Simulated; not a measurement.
# Band gap in an electric field: 1T-PbBrI bilayer, like faces together

Runs of 1T-PbBrI bilayer, like faces together, by PBE; each point is a run of its own. Spin–orbit coupling is left out, which changes the bands of Pb strongly.

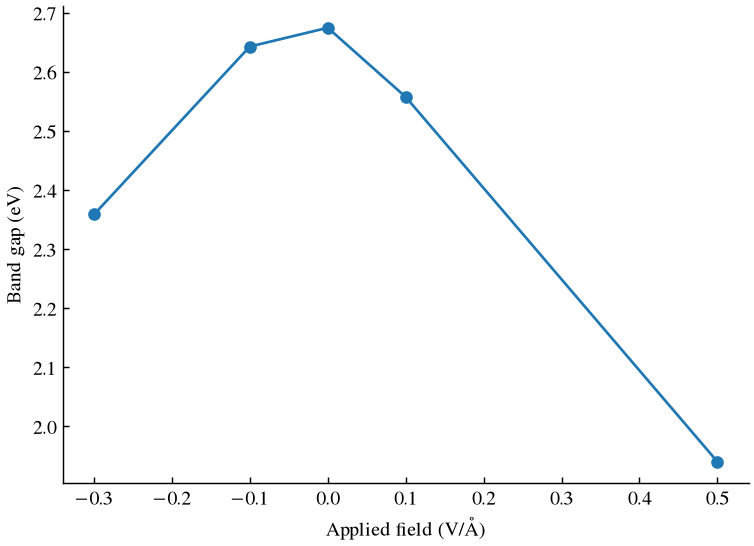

Without a field the gap is 2.67 eV; at 0.5 V/Å it is 1.94 eV.

Values given without a source come from calculations.

Wall times in the study that this comes from, which may hold more runs than are used here (PBE-D4, PbIBr, 6 atoms, k-mesh 12×12×1, cutoff 420 eV), all on 4 threads of Arm Neoverse V1, shared host:

| run | runs | wall time |
| --- | --- | --- |
| SCF, bands and DOS | 2 | 36 to 37 s each |
| SCF and bands | 3 | 29 to 31 s each |
